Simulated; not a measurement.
# GaH3C2: from a guess to a relaxed structure, part 2 of 3

The task: take a trial cell of GaH3C2 to zero force and stress.

DFT PBE, scalar-relativistic, plane waves, PAW.

**4. A loose first relaxation**

input.yaml reads:

```yaml
crystal:
  lattice:
    - [4.91762854, 0.0, 0.0]
    - [-2.45881427, 4.25879125, 0.0]
    - [0.0, 0.0, 2.93226264]
  atoms:
    - { symbol: Ga, position: [0.0, 0.0, 0.0] }
    - { symbol: H, position: [0.5, 0.0, 0.5] }
    - { symbol: H, position: [0.5, 0.5, 0.5] }
    - { symbol: H, position: [0.0, 0.5, 0.5] }
    - { symbol: C, position: [0.33333333, 0.66666667, 0.0] }
    - { symbol: C, position: [0.66666667, 0.33333333, 0.0] }
basis:
  ecutwfc: 420
kpoints:
  mp_grid: { grid: [6, 6, 6] }
hamiltonian:
  xc: pbe
scf:
  occupations: { method: gaussian, width: 0.1 }
  lower_state_search: "off"
output:
  forces: true
  stress: true
  eigenvalues: true
relax:
  adjacent_minimum: "off"
  f_tol: 0.04
  max_steps: 70
  cell: { stress_tol: 0.4 }
```

Launch:

```console
dft run input.yaml --threads 1 --pin off --max-ram 2048MiB --backend cpu --events-out ev --progress --plain --runs-dir out
```

Standard output:

```text
Warning: RAYON_NUM_THREADS=1 ignored (pool sized by the plan → 1); use --threads N
Engine: dft, x86_64-unknown-linux-gnu
Pseudopotentials: kind: paw
Pseudopotential: Ga, paw, valence charge 13, recommended cutoff 420 eV (normal), Ga.paw
Pseudopotential: H, paw, valence charge 1, recommended cutoff 420 eV (normal), H.paw
Pseudopotential: C, paw, valence charge 4, recommended cutoff 420 eV (normal), C.paw
Functional definition: PBE
  parameter kappa = 0.804
  parameter beta = 0.06672455060314922
  exchange = pbe_x(kappa = kappa, mu = beta*pi^2/3)
  correlation = pbe_c(beta = beta)
Crystal: 6 atoms, lattice volume = 61.411 Å³
Basis set: ecut = 420 eV, 1191 PW (Γ), exchange–correlation on 72×72×40 points (8 copies of the dense FFT grid, shifted against one another)
Bands: 18, of which v1, the nominal top of the filled ones, is band 12 counted from 1 (11 counted from 0)
Symmetry: 24 space group operations
Space group: P6/mmm (ITA 191), of the structure as read, at distance tolerance 3.9e-5 Å
k-points: 28 of 216
Non-local potential: Ga, projectors of the file, l = 0: 2, l = 1: 2, l = 2: 3, l = 3: 1
Non-local potential: H, projectors of the file, l = 0: 2, l = 1: 1
Non-local potential: C, projectors of the file, l = 0: 2, l = 1: 2, l = 2: 1
PAW form: soft (Blöchl's): semilocal exchange-correlation on the pseudo side does not see the compensation charge
PAW one-centre angular grid: Ga, 590 points (default); XC on 64 Gauss nodes
PAW one-centre angular grid: H, 110 points (default); XC on 64 Gauss nodes
PAW one-centre angular grid: C, 110 points (default); XC on 64 Gauss nodes
Initial density: superposition of atomic densities (neutral atoms: chi_scale 0, normalization atom), corrected by the library's trained network
Initial wavefunctions: pseudopotential atomic-orbital guess
Functional: x = pbe(κ = 0.804, μ = 0.2195149727645171), c = pbe(β = 0.06672455060314922)
SCF iter   1: F=—  HF=-4319.068498 eV  |F-HF|=—  |Δ(HF+E_count)|=         —  Δρ=3.71e-3  dr2=1.71e-2  ethr=1.77e-3  ⟨swp⟩=5.1  Hψ=2222  notcnv=0
preconditioner: auto → none  [metal: Δε(μ)=0.060 eV  Ē_g=11.543 eV  σ=0.100 eV  W_gap=0.31  n_scr=8 (ndim 8)  ℏωp=23.2 eV  f_vac=0.000  D(μ)=3.52/eV (n_scr^D=32)  sad-step TF]
SCF iter   2: F=—  HF=-4319.067863 eV  |F-HF|=—  |Δ(HF+E_count)|=   6.36e-4  Δρ=2.55e-3  dr2=9.13e-3  ethr=7.12e-5  ⟨swp⟩=1.0  Hψ=728  notcnv=0
SCF iter   3: F=—  HF=-4319.066214 eV  |F-HF|=—  |Δ(HF+E_count)|=   1.65e-3  Δρ=4.98e-4  dr2=8.81e-5  ethr=3.80e-5  ⟨swp⟩=2.0  Hψ=578  notcnv=0
SCF iter   4: F=—  HF=-4319.066304 eV  |F-HF|=—  |Δ(HF+E_count)|=   9.03e-5  Δρ=1.52e-4  dr2=1.61e-5  ethr=3.67e-7  ⟨swp⟩=2.0  Hψ=802  notcnv=0
SCF iter   5: F=—  HF=-4319.066295 eV  |F-HF|=—  |Δ(HF+E_count)|=   9.74e-6  Δρ=8.19e-5  dr2=2.10e-6  ethr=6.72e-8  ⟨swp⟩=2.0  Hψ=823  notcnv=0
SCF iter   6: F=-4319.066293 eV  HF=-4319.066293 eV  |F-HF|=2.24e-8  |Δ(HF+E_count)|=   1.40e-6  Δρ=1.29e-5  dr2=5.77e-8  ethr=4.17e-10  ⟨swp⟩=5.5  Hψ=2175  notcnv=0
SCF 1 converged in 6 iterations: F = -4319.066293 eV  dr2 = 5.77e-8
relax step   1: F+E_penalty+E_count = -4319.06629311 eV  Δ(F+E_penalty+E_count) = +0.000e0 eV  max|allowed force component| = 4.009e-17 eV/Å  Δτ_max = 0.0000 Å  P = -19.590 GPa  Ω = 61.411 Å³  (6 SCF iters, dr2 threshold 1.00e-7 eV, accepted)
Crystal: 6 atoms, lattice volume = 54.395 Å³
Basis set: ecut = 420 eV, 1047 PW (Γ), exchange–correlation on 72×72×40 points (8 copies of the dense FFT grid, shifted against one another)
Initial density: handed on by an earlier stage of this run
Initial wavefunctions: those handed on with the density
iter 1 solved again at ethr=4.62e-5 eV; its pass at ethr=3.10e-3 eV (dr2=1.11e-2 eV) is discarded
SCF iter   1: F=—  HF=-4319.938504 eV  |F-HF|=—  |Δ(HF+E_count)|=         —  Δρ=4.27e-3  dr2=1.10e-2  ethr=4.62e-5  ⟨swp⟩=1.1  Hψ=2937  notcnv=0
preconditioner: auto → none  [metal: Δε(μ)=0.048 eV  Ē_g=12.171 eV  σ=0.100 eV  W_gap=0.26  n_scr=8 (ndim 8)  ℏωp=24.7 eV  f_vac=0.000  D(μ)=2.92/eV (n_scr^D=32)]
SCF iter   2: F=—  HF=-4319.936279 eV  |F-HF|=—  |Δ(HF+E_count)|=   2.23e-3  Δρ=1.72e-3  dr2=1.30e-3  ethr=4.58e-5  ⟨swp⟩=1.1  Hψ=508  notcnv=0
SCF iter   3: F=—  HF=-4319.936145 eV  |F-HF|=—  |Δ(HF+E_count)|=   1.33e-4  Δρ=4.51e-4  dr2=6.05e-5  ethr=5.40e-6  ⟨swp⟩=2.7  Hψ=858  notcnv=0
SCF iter   4: F=—  HF=-4319.936158 eV  |F-HF|=—  |Δ(HF+E_count)|=   1.28e-5  Δρ=1.10e-4  dr2=3.89e-6  ethr=2.52e-7  ⟨swp⟩=2.0  Hψ=808  notcnv=0
iter 5 did not close the SCF: its close was put off for the readings that it lacked (scf_convergence_deferred on its scf_iter line)
SCF iter   5: F=-4319.936158 eV  HF=-4319.936157 eV  |F-HF|=3.31e-7  |Δ(HF+E_count)|=   8.98e-7  Δρ=4.08e-5  dr2=3.47e-7  ethr=1.62e-8  ⟨swp⟩=2.0  Hψ=807  notcnv=0
SCF iter   6: F=-4319.936158 eV  HF=-4319.936158 eV  |F-HF|=7.58e-9  |Δ(HF+E_count)|=   4.37e-7  Δρ=4.79e-6  dr2=4.57e-9  ethr=1.44e-9  ⟨swp⟩=2.0  Hψ=1711  notcnv=0
the search or the solves at the SCF's close seem to have found levels that the self-consistency loop had missed (the run counts 1). By its estimate they hold under 1e-12 electrons; where the run keeps them, the occupations were computed again with them
SCF 2 converged in 6 iterations: F = -4319.936158 eV  dr2 = 4.57e-9
relax step   2: F+E_penalty+E_count = -4319.93615777 eV  Δ(F+E_penalty+E_count) = -8.699e-1 eV  max|allowed force component| = 4.626e-17 eV/Å  Δτ_max = 0.0000 Å  P = -18.138 GPa  Ω = 54.395 Å³  energy of the carried Pulay correction = +1.062e-2 eV  (6 SCF iters, dr2 threshold 6.00e-7 eV, accepted)
Crystal: 6 atoms, lattice volume = 48.710 Å³
Basis set: ecut = 420 eV, 939 PW (Γ), exchange–correlation on 72×72×40 points (8 copies of the dense FFT grid, shifted against one another)
iter 1 solved again at ethr=5.24e-5 eV; its pass at ethr=3.10e-3 eV (dr2=1.26e-2 eV) is discarded
SCF iter   1: F=—  HF=-4320.579628 eV  |F-HF|=—  |Δ(HF+E_count)|=         —  Δρ=5.07e-3  dr2=1.25e-2  ethr=5.24e-5  ⟨swp⟩=1.6  Hψ=3289  notcnv=0
preconditioner: auto → none  [insulator: Δε(μ)=0.177 eV  Ē_g=12.700 eV  σ=0.100 eV  W_gap=0.55  n_scr=8 (ndim 8)  ℏωp=26.1 eV  f_vac=0.000  D(μ)=1.62/eV (n_scr^D=8)  ε∞_Penn≈5.2]
SCF iter   2: F=—  HF=-4320.576855 eV  |F-HF|=—  |Δ(HF+E_count)|=   2.77e-3  Δρ=2.00e-3  dr2=1.78e-3  ethr=5.22e-5  ⟨swp⟩=1.2  Hψ=528  notcnv=0
SCF iter   3: F=—  HF=-4320.576587 eV  |F-HF|=—  |Δ(HF+E_count)|=   2.69e-4  Δρ=4.40e-4  dr2=5.18e-5  ethr=7.40e-6  ⟨swp⟩=2.0  Hψ=832  notcnv=0
SCF iter   4: F=—  HF=-4320.576537 eV  |F-HF|=—  |Δ(HF+E_count)|=   5.01e-5  Δρ=1.29e-4  dr2=4.08e-6  ethr=2.16e-7  ⟨swp⟩=2.0  Hψ=831  notcnv=0
iter 5 did not close the SCF: its close was put off for the readings that it lacked (scf_convergence_deferred on its scf_iter line)
SCF iter   5: F=-4320.576540 eV  HF=-4320.576540 eV  |F-HF|=2.40e-7  |Δ(HF+E_count)|=   2.79e-6  Δρ=3.36e-5  dr2=2.04e-7  ethr=1.70e-8  ⟨swp⟩=3.0  Hψ=875  notcnv=0
SCF iter   6: F=-4320.576540 eV  HF=-4320.576540 eV  |F-HF|=2.96e-10  |Δ(HF+E_count)|=   2.63e-7  Δρ=2.21e-6  dr2=1.14e-9  ethr=8.49e-10  ⟨swp⟩=2.6  Hψ=1865  notcnv=0
SCF 3 converged in 6 iterations: F = -4320.576540 eV  dr2 = 1.14e-9
relax step   3: F+E_penalty+E_count = -4320.57653981 eV  Δ(F+E_penalty+E_count) = -6.404e-1 eV  max|allowed force component| = 7.401e-17 eV/Å  Δτ_max = 0.0000 Å  P = -14.399 GPa  Ω = 48.710 Å³  energy of the carried Pulay correction = +2.023e-2 eV  (6 SCF iters, dr2 threshold 6.00e-7 eV, accepted)
[... from here on, the SCF cycles and remarks between the steps are left out ...]
relax step   4: F+E_penalty+E_count = -4320.98052914 eV  Δ(F+E_penalty+E_count) = -4.040e-1 eV  max|allowed force component| = 1.018e-16 eV/Å  Δτ_max = 0.0000 Å  P = -6.533 GPa  Ω = 43.503 Å³  energy of the carried Pulay correction = +2.996e-2 eV  (6 SCF iters, dr2 threshold 6.00e-7 eV, accepted)
relax step   5: F+E_penalty+E_count = -4321.07576661 eV  Δ(F+E_penalty+E_count) = -9.524e-2 eV  max|allowed force component| = 3.547e-17 eV/Å  Δτ_max = 0.0000 Å  P = +1.850 GPa  Ω = 40.428 Å³  energy of the carried Pulay correction = +3.620e-2 eV  (6 SCF iters, dr2 threshold 6.00e-7 eV, accepted)
relax step   6: F+E_penalty+E_count = -4321.09305180 eV  Δ(F+E_penalty+E_count) = -1.729e-2 eV  max|allowed force component| = 1.542e-17 eV/Å  Δτ_max = 0.0000 Å  P = +0.056 GPa  Ω = 41.055 Å³  energy of the carried Pulay correction = +3.494e-2 eV  (6 SCF iters, dr2 threshold 6.00e-7 eV, accepted)
relax step   7: F+E_penalty+E_count = -4321.27463251 eV  Δ(F+E_penalty+E_count) = -1.816e-1 eV  max|allowed force component| = 1.449e-16 eV/Å  Δτ_max = 0.0000 Å  P = +1.051 GPa  Ω = 40.703 Å³  energy of the carried Pulay correction = +3.574e-2 eV  (6 SCF iters, dr2 threshold 6.00e-7 eV, accepted)
relax step   8: F+E_penalty+E_count = -4320.85439821 eV  Δ(F+E_penalty+E_count) = +4.202e-1 eV  max|allowed force component| = 4.780e-17 eV/Å  Δτ_max = 0.0000 Å  P = +8.303 GPa  Ω = 40.694 Å³  energy of the carried Pulay correction = +3.587e-2 eV  (7 SCF iters, dr2 threshold 6.00e-7 eV, rejected (line search))
relax step   9: F+E_penalty+E_count = -4321.28022826 eV  Δ(F+E_penalty+E_count) = -5.596e-3 eV  max|allowed force component| = 1.357e-16 eV/Å  Δτ_max = 0.0000 Å  P = -0.161 GPa  Ω = 41.276 Å³  energy of the carried Pulay correction = +3.458e-2 eV  (8 SCF iters, accepted)
relax step  10: F+E_penalty+E_count = -4321.26950733 eV  Δ(F+E_penalty+E_count) = +1.072e-2 eV  max|allowed force component| = 1.295e-16 eV/Å  Δτ_max = 0.0000 Å  P = -0.381 GPa  Ω = 41.276 Å³  stress off target by 4.21e-1 GPa  SCF on the basis re-selected at this cell (its energy is not comparable with the rows above)  (6 SCF iters)
relax step  11: F+E_penalty+E_count = -4321.26992353 eV  Δ(F+E_penalty+E_count) = -4.162e-4 eV  max|allowed force component| = 1.110e-16 eV/Å  Δτ_max = 0.0000 Å  P = -0.071 GPa  Ω = 41.166 Å³  energy of the carried Pulay correction = +2.664e-4 eV  (6 SCF iters, dr2 threshold 4.43e-7 eV, accepted)
iter 1 solved again at ethr=2.87e-8 eV; its pass at ethr=3.10e-3 eV (dr2=6.90e-6 eV) is discarded
SCF iter   1: F=—  HF=-4321.269625 eV  |F-HF|=—  |Δ(HF+E_count)|=         —  Δρ=1.14e-5  dr2=8.20e-9  ethr=2.87e-8  ⟨swp⟩=3.0  Hψ=3364  notcnv=0
preconditioner: auto → none  [insulator: Δε(μ)=0.121 eV  Ē_g=13.920 eV  σ=0.100 eV  W_gap=0.55  n_scr=6 (ndim 8)  ℏωp=28.4 eV  f_vac=0.000  D(μ)=0.64/eV (n_scr^D=6)  ε∞_Penn≈5.1]
SCF iter   2: F=—  HF=-4321.269646 eV  |F-HF|=—  |Δ(HF+E_count)|=   2.15e-5  Δρ=5.95e-6  dr2=2.26e-9  ethr=3.42e-11  ⟨swp⟩=2.0  Hψ=841  notcnv=0
iter 3 did not close the SCF: its close was put off for the readings that it lacked (scf_convergence_deferred on its scf_iter line)
SCF iter   3: F=-4321.269646 eV  HF=-4321.269646 eV  |F-HF|=1.85e-10  |Δ(HF+E_count)|=   8.21e-9  Δρ=1.13e-6  dr2=1.50e-10  ethr=9.43e-12  ⟨swp⟩=2.0  Hψ=845  notcnv=0
iter 4 did not close the SCF: its close was put off for the readings that it lacked (scf_convergence_deferred on its scf_iter line)
SCF iter   4: F=-4321.269646 eV  HF=-4321.269646 eV  |F-HF|=7.28e-12  |Δ(HF+E_count)|=  9.37e-11  Δρ=3.11e-7  dr2=1.41e-11  ethr=1.00e-12  ⟨swp⟩=2.0  Hψ=818  notcnv=0
iter 5 did not close the SCF: its close was put off for the readings that it lacked (scf_convergence_deferred on its scf_iter line)
SCF iter   5: F=-4321.269646 eV  HF=-4321.269646 eV  |F-HF|=1.82e-12  |Δ(HF+E_count)|=  1.18e-11  Δρ=3.64e-8  dr2=1.31e-13  ethr=1.00e-12  ⟨swp⟩=1.0  Hψ=504  notcnv=0
iter 6 did not close the SCF: its close was put off for the readings that it lacked (scf_convergence_deferred on its scf_iter line)
SCF iter   6: F=-4321.269646 eV  HF=-4321.269646 eV  |F-HF|=9.09e-13  |Δ(HF+E_count)|=  1.82e-12  Δρ=7.02e-9  dr2=5.99e-15  ethr=1.00e-12  ⟨swp⟩=1.0  Hψ=504  notcnv=0
SCF iter   7: F=-4321.269646 eV  HF=-4321.269646 eV  |F-HF|=0.00e0  |Δ(HF+E_count)|=  9.09e-13  Δρ=9.35e-10  dr2=3.88e-16  ethr=1.00e-12  ⟨swp⟩=1.0  Hψ=1120  notcnv=0
SCF 12 converged in 7 iterations: F = -4321.269646 eV  dr2 = 3.88e-16
relax step  12: F+E_penalty+E_count = -4321.26964641 eV  Δ(F+E_penalty+E_count) = +2.771e-4 eV  max|allowed force component| = 1.002e-16 eV/Å  Δτ_max = 0.0000 Å  P = -0.075 GPa  Ω = 41.166 Å³  stress off target by 1.50e-1 GPa  SCF on the basis re-selected at this cell (its energy is not comparable with the rows above)  (7 SCF iters)
basis re-selected at this cell: Δ(F+E_penalty+E_count) = +2.771e-4 eV, ΔP = -0.005 GPa vs the last step (what re-selecting the basis moved, of the pressure what is left beyond the Pulay correction that the steps carried, after the strain that the cell walked since its last selection, with what the two solves' SCF thresholds leave and, on support functions, any second-order correction that the steps lacked; it is no measure of the basis error at this ecutwfc). This SCF's stress stands 1.50e-1 GPa from its target on what of the cell is left free (relax.cell.stress_tol is 4.00e-1 GPa) and its largest allowed force component is 1.00e-16 eV/Å (relax.f_tol is 4.00e-2 eV/Å): within both
SCF converged after 7 iterations
Free energy (F): -4321.269646 eV
Harris-Foulkes:  -4321.269646 eV  (|F-HF|=0.00e0)
Internal energy: -4321.266439 eV  (E = F + TS)
E sigma→0 (E₀):  -4321.268043 eV
Entropy (-TS):   -0.003207 eV (-0.535 meV/atom)
Fermi energy:    8.652743 eV
--- Per-component energies (eV) ---
  E_band       = -27.494004
  E_kinetic    = 309.898807
  E_local      = -2118.194476  (includes V_loc(G=0)·N_el)
  E_nonlocal   = 481.783553
  E_hartree    = 960.062278
  E_xc         = -188.432972
  E_vxc        = -207.033970  (∫ρ·V_xc dr)
  E_paw        = -2180.621646  (= ΣΔE_a)
  E_vpaw       = -414.070086  (= ΣTr[D̂ρ^β])
  E_aug_tail   = -0.002388  (compensation charges beyond the density's cutoff)
  E_ewald      = -1585.759595
  E_smearing   = -0.003207  (= −TS)
  E_closure    = -0.000000  (closes the sum)
  Σ components = -4321.269646   (vs F -4321.269646, Δ=0.00e0)
--- Forces (eV/Å), atoms counted from 1 ---
  atom   1  Ga     0.00000000    -0.00000000     0.00000000
  atom   2  H      0.00000000     0.00000000     0.00000000
  atom   3  H      0.00000000    -0.00000000     0.00000000
  atom   4  H      0.00000000     0.00000000     0.00000000
  atom   5  C      0.00000000     0.00000000     0.00000000
  atom   6  C      0.00000000    -0.00000000     0.00000000
  max |Σ_I F_I| component: 9.25e-18 eV/Å
--- Stress (GPa, compression-positive) ---
       -0.038476       0.000000       0.000000
        0.000000      -0.038476       0.000000
        0.000000       0.000000      -0.149516
  P = ⅓ Tr σ = -0.0755 GPa (-0.755 kbar)
--- Band table (eV; the first three rows and the last of 28) ---
  k-point 0: bands = ["-7.1820", "-7.1520", "-6.3435", "-6.3435", "-5.8430", "-5.8430", "-1.6490", "1.0180", "1.0180", "2.5736", "5.0664", "5.0664", "13.4023", "13.4023", "13.6711", "14.6067", "16.1560", "17.8313"]
  k-point 1: bands = ["-6.7948", "-6.3902", "-6.3021", "-6.3021", "-6.0510", "-6.0510", "-1.0262", "1.7730", "1.7730", "3.2494", "5.8655", "5.8655", "9.8947", "12.2924", "13.9927", "13.9927", "16.4328", "16.4328"]
  k-point 2: bands = ["-6.4364", "-6.4364", "-6.2225", "-6.2225", "-6.0257", "-4.1268", "0.8093", "4.0236", "4.0236", "4.3649", "5.4078", "7.9290", "7.9290", "8.0123", "12.3230", "12.3230", "15.3970", "15.3970"]
  k-point 27: bands = ["-6.6319", "-6.6319", "-6.1816", "-6.1816", "-5.6027", "1.0319", "1.0319", "1.3714", "1.3714", "5.4372", "5.6231", "9.0705", "9.0705", "9.8029", "11.5221", "12.2944", "12.6384", "12.6384"]
--- Relaxed structure (10 steps of the walk, 9 accepted, 2 SCFs on fresh bases) ---
  F+E_penalty+E_count = -4321.26964641 eV   max|allowed force component| = 1.002e-16 eV/Å   (the final SCF, on the basis selected at the relaxed cell)
  cell:  # Å, volume = 41.1657 Å³
    - [4.629324233113958, -1.6003806828787718e-34, 0.0]
    - [-2.314662116556979, 4.0091123882316015, 0.0]
    - [0.0, 0.0, 2.218041672968318]
  atoms:
    - { symbol: Ga, position: [7.733405460147291e-35, -1.1607881832822164e-34, 0.0] }
    - { symbol: H, position: [0.5, 9.813900771746918e-37, 0.5] }
    - { symbol: H, position: [0.5, 0.5, 0.5] }
    - { symbol: H, position: [0.0, 0.5, 0.5] }
    - { symbol: C, position: [0.33333333333333337, 0.6666666666666667, 0.0] }
    - { symbol: C, position: [0.6666666666666667, 0.33333333333333337, 0.0] }
```

It took 20 s on 1 thread of Intel Xeon Platinum 8375C at 2.90GHz (Ice Lake), shared host; peak memory 0.41 GiB.

The steps of the relaxation:

| step | E - E(step 1) (eV/cell) | largest force component (eV/Å) | pressure (GPa) | volume (Å³) |
| --- | --- | --- | --- | --- |
| 1 | 0.0000 | 0.0000 | -19.59 | 61.41 |
| 2 | -0.8699 | 0.0000 | -18.14 | 54.39 |
| 3 | -1.5102 | 0.0000 | -14.40 | 48.71 |
| 4 | -1.9142 | 0.0000 | -6.53 | 43.50 |
| 5 | -2.0095 | 0.0000 | 1.85 | 40.43 |
| 6 | -2.0268 | 0.0000 | 0.06 | 41.05 |
| 7 | -2.2083 | 0.0000 | 1.05 | 40.70 |
| 8 | -1.7881 | 0.0000 | 8.30 | 40.69 |
| 9 | -2.2139 | 0.0000 | -0.16 | 41.28 |
| 10 | -2.2032 | 0.0000 | -0.38 | 41.28 |
| 11 | -2.2036 | 0.0000 | -0.07 | 41.17 |
| 12 | -2.2034 | 0.0000 | -0.08 | 41.17 |

Step 1 is the start. Steps 10, 12 each repeat the geometry before them on a plane-wave basis chosen anew, so the energy can jump there without any move. Step 8 was tried and not accepted.

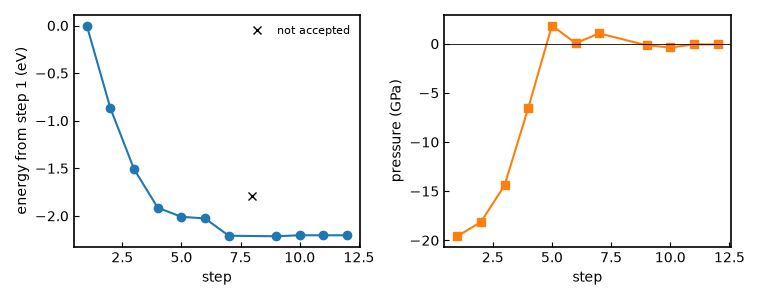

Energy and pressure along the relaxation.

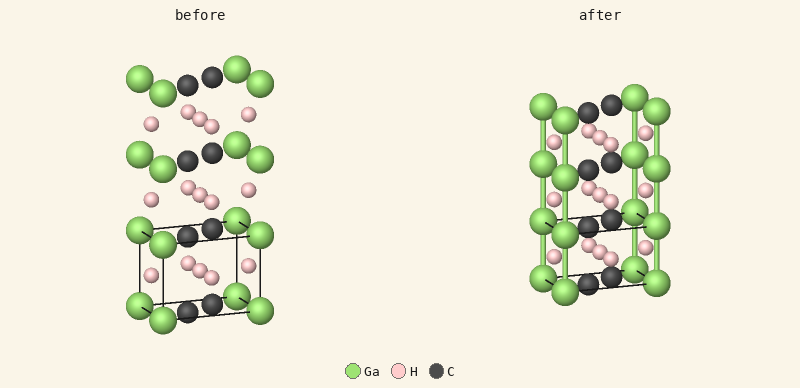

Before and after, at one scale.

|  | before | after | change |
| --- | --- | --- | --- |
| a (Å) | 4.918 | 4.629 | -5.9 % |
| b (Å) | 4.918 | 4.629 | -5.9 % |
| c (Å) | 2.932 | 2.218 | -24.4 % |
| volume (Å³/atom) | 10.24 | 6.86 | -33.0 % |
| shortest distance (Å) | 2.041 | 1.737 | -14.9 % |
| space group (0.01 Å) | P6/mmm | P6/mmm | same |

The run keeps the 24 symmetry operations of the start, so it could not have lowered the symmetry.

**5. Spin check on a coarse mesh**

input.yaml reads:

```yaml
crystal:
  lattice:
    - [4.6293242331, 0.0, 0.0]
    - [-2.3146621166, 4.0091123882, 0.0]
    - [0.0, 0.0, 2.218041673]
  atoms:
    - { symbol: Ga, position: [0.0, 0.0, 0.0] }
    - { symbol: H, position: [0.5, 0.0, 0.5] }
    - { symbol: H, position: [0.5, 0.5, 0.5] }
    - { symbol: H, position: [0.0, 0.5, 0.5] }
    - { symbol: C, position: [0.3333333333, 0.6666666667, 0.0], spin: 1.0 }
    - { symbol: C, position: [0.6666666667, 0.3333333333, 0.0], spin: 1.0 }
basis:
  ecutwfc: 420
kpoints:
  mp_grid: { grid: [6, 6, 8] }
hamiltonian:
  xc: pbe
scf:
  occupations: { method: gaussian, width: 0.1 }
  lower_state_search: "off"
output:
  forces: true
  stress: true
  eigenvalues: true
  populations: true
magnetization:
  spin_polarized: true
```

Launch:

```console
dft run input.yaml --threads 1 --pin off --max-ram 2048MiB --backend cpu --events-out ev --progress --plain --runs-dir out
```

Standard output (excerpt; [...] marks lines left out):

```text
[...]
SCF converged after 19 iterations
Magnetization: -0.0000 μB (12.0000 up, 12.0000 down)
Absolute magnetization: 0.0000 μB (∫|ρ↑−ρ↓|, with the PAW one-centre terms)
Spin contamination: 0.0000 ħ² per cell (⟨S²⟩ above its minimum at these occupations)
[...]
--- Löwdin populations: 6 sites ---
  site symbol       q [e]    m [muB]
     0     Ga     12.8235    -0.0000
     1      H      0.7661    -0.0000
     2      H      0.7661    -0.0000
     3      H      0.7661    -0.0000
     4      C      4.3925    -0.0000
     5      C      4.3925    -0.0000
  spilling = 0.003889 (of n_electrons = 24.000000)
```

Run time: 5.6 s. Hardware: 1 thread of Intel Xeon Platinum 8375C at 2.90GHz (Ice Lake), shared host; peak memory 0.38 GiB.

By site:

```tsv
atom	Löwdin electrons
Ga1	12.82
H2	0.77
H3	0.77
H4	0.77
C5	4.39
C6	4.39
```

The same cell is solved with trial moments on C. The largest site moment that stays is 0.00 μB and the cell's total 0.00 μB. The workflow keeps spin only above 0.25 μB on a site, so the next run goes without spin.

(Continued in part 3 of 3.)
